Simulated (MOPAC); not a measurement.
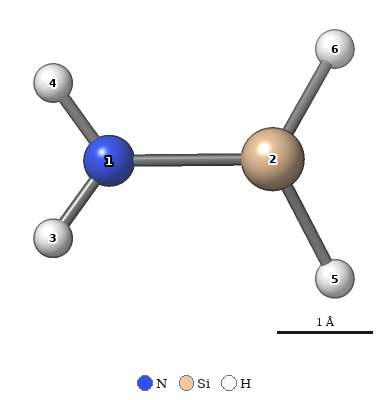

Fig. 1: The structure as given in the input (ball-and-stick view, seen on its broad side; atoms are numbered from 1 in the order of the input).

Single-point calculation of SiNH₄

SiNH₄, multiplicity 2, computed with PM6-D3, ROHF, dispersion D3 (MOPAC 23.2.5).

The geometry was optimised with PM6-D3.

Input (h4nsi.mop):
```
PM6-D3 DOUBLET 1SCF RHF OPEN(1,1) THREADS=1 AUX(PRECISION=6)
energy of H4NSi

N     -0.014556 1    -0.895229 1     0.071558 1
Si     0.253204 1     0.812876 1     0.138934 1
H      0.485906 1    -1.543131 1    -0.521900 1
H     -0.580873 1    -1.424804 1     0.720617 1
H      0.694192 1     1.398259 1    -1.143735 1
H     -0.885289 1     1.573575 1     0.693496 1
```

Hardware: 1 thread of Arm Neoverse N1, 16 GiB of memory available, shared host.

Launch command:
```bash
mopac h4nsi.mop
```

What the program printed:
```
MOPAC v23.2.5
PM6-D3 CALCULATION RESULTS

 *  PM6-D3     - CORRECT DISPERSION USING D3 METHOD
 *  DOUBLET    - SPIN STATE DEFINED AS A DOUBLET
 *  RHF        - RESTRICTED HARTREE-FOCK CALCULATION
 *  OPEN(M,N)  - THERE ARE 1 ELECTRONS IN 1 LEVELS
 *  1SCF       - DO 1 SCF AND THEN STOP
 *  THREADS=1  - MULTI-THREADING NOT USED
 *  AUX        - OUTPUT AUXILIARY INFORMATION
PM6-D3 DOUBLET 1SCF RHF OPEN(1,1) THREADS=1 AUX(PRECISION=6)
 energy of H4NSi

   ATOM   CHEMICAL          X               Y               Z
  NUMBER   SYMBOL      (ANGSTROMS)     (ANGSTROMS)     (ANGSTROMS)

     1       N         -0.01455600  *  -0.89522900  *   0.07155800  *
     2      Si          0.25320400  *   0.81287600  *   0.13893400  *
     3       H          0.48590600  *  -1.54313100  *  -0.52190000  *
     4       H         -0.58087300  *  -1.42480400  *   0.72061700  *
     5       H          0.69419200  *   1.39825900  *  -1.14373500  *
     6       H         -0.88528900  *   1.57357500  *   0.69349600  *

          CARTESIAN COORDINATES

    NO.       ATOM           X           Y           Z

     1         N         -0.0146     -0.8952      0.0716
     2        Si          0.2532      0.8129      0.1389
     3         H          0.4859     -1.5431     -0.5219
     4         H         -0.5809     -1.4248      0.7206
     5         H          0.6942      1.3983     -1.1437
     6         H         -0.8853      1.5736      0.6935

           Empirical Formula: H4 N Si  =     6 atoms

      MOLECULAR POINT GROUP   :   Cs

 DOUBLET STATE CALCULATION

      THERE ARE    6 DOUBLY FILLED LEVELS

      RHF CALCULATION, NO. OF DOUBLY OCCUPIED LEVELS = 6

                       NO. OF SINGLY OCCUPIED LEVELS =    1

 -------------------------------------------------------------------------------
 PM6-D3 DOUBLET 1SCF RHF OPEN(1,1) THREADS=1 AUX(PRECISION=6)
 energy of H4NSi

     1SCF WAS SPECIFIED, SO BFGS WAS NOT USED
     SCF FIELD WAS ACHIEVED

                              PM6-D3 CALCULATION

          FINAL HEAT OF FORMATION =         30.48341 KCAL/MOL =     127.54257 KJ/MOL

          COSMO AREA              =         90.42 SQUARE ANGSTROMS
          COSMO VOLUME            =         76.23 CUBIC ANGSTROMS

          IONIZATION POTENTIAL    =          6.599032 EV          STATE:   1 DOUBLET A'
          HOMO (SOMO) LUMO (EV)   =      -10.610 ( -3.524)  0.027
          NO. OF FILLED LEVELS    =          6
          AND NO. OF OPEN LEVELS  =          1
          MOLECULAR WEIGHT        =         46.1238         POINT GROUP:  Cs

          MOLECULAR DIMENSIONS (Angstroms)

            Atom       Atom       Distance
            H     5    H     4     3.61542
            H     6    H     3     3.36453
            H     6   Si     2     0.44437

          SCF CALCULATIONS        =          1

          WALL-CLOCK TIME         =      0.020 SECONDS
          COMPUTATION TIME        =      0.017 SECONDS

   ATOM   CHEMICAL          X               Y               Z
  NUMBER   SYMBOL      (ANGSTROMS)     (ANGSTROMS)     (ANGSTROMS)

     1       N         -0.01455600  *  -0.89522900  *   0.07155800  *
     2      Si          0.25320400  *   0.81287600  *   0.13893400  *
     3       H          0.48590600  *  -1.54313100  *  -0.52190000  *
     4       H         -0.58087300  *  -1.42480400  *   0.72061700  *
     5       H          0.69419200  *   1.39825900  *  -1.14373500  *
     6       H         -0.88528900  *   1.57357500  *   0.69349600  *

                             CARTESIAN COORDINATES

   1    N       -0.014556000    -0.895229000     0.071558000
   2   Si        0.253204000     0.812876000     0.138934000
   3    H        0.485906000    -1.543131000    -0.521900000
   4    H       -0.580873000    -1.424804000     0.720617000
   5    H        0.694192000     1.398259000    -1.143735000
   6    H       -0.885289000     1.573575000     0.693496000

           Empirical Formula: H4 N Si  =     6 atoms

      MOLECULAR POINT GROUP   :   Cs

                  EIGENVALUES
 -30.64670 -17.93446 -16.87316 -13.52017 -11.31716 -10.60967  -3.52413   0.02746
   1.28452   1.29947   1.89202   2.53030   3.14830   4.38661   4.76538   6.12658
   6.79116

              NET ATOMIC CHARGES AND DIPOLE CONTRIBUTIONS

  ATOM NO.   TYPE          CHARGE      No. of ELECS.   s-Pop       p-Pop       d-Pop
    1          N          -0.655723        5.6557     1.49265     4.16307
    2         Si           0.133655        3.8663     1.34976     1.87277     0.64382
    3          H           0.245980        0.7540     0.75402
    4          H           0.245984        0.7540     0.75402
    5          H           0.015047        0.9850     0.98495
    6          H           0.015057        0.9849     0.98494
 DIPOLE           X         Y         Z       TOTAL
 POINT-CHG.     0.082     0.050     0.066     0.117
 HYBRID        -0.583    -1.521    -0.356     1.667
 SUM           -0.501    -1.471    -0.290     1.581

          ATOMIC ORBITAL ELECTRON POPULATIONS

     Atom    s        px        py        pz      x^2-y^2     xz        z^2       yz        xy
    1  N   1.49265   1.49179   1.25860   1.41268
    2 Si   1.34976   0.72193   0.41065   0.74018   0.13138   0.07957   0.09353   0.15996   0.17938
    3  H   0.75402
    4  H   0.75402
    5  H   0.98495
    6  H   0.98494

 *                    *
 * JOB ENDED NORMALLY *
 *                    *

 TOTAL JOB TIME:             0.03 SECONDS

 == MOPAC DONE ==
```

Key numbers:

```csv
quantity,value
outcome,converged
heat of formation,30.48 kcal/mol
basis functions,17
dipole moment,1.58 D
peak memory,0.071 GiB
```

MOPAC's energies along a path are heats of formation.
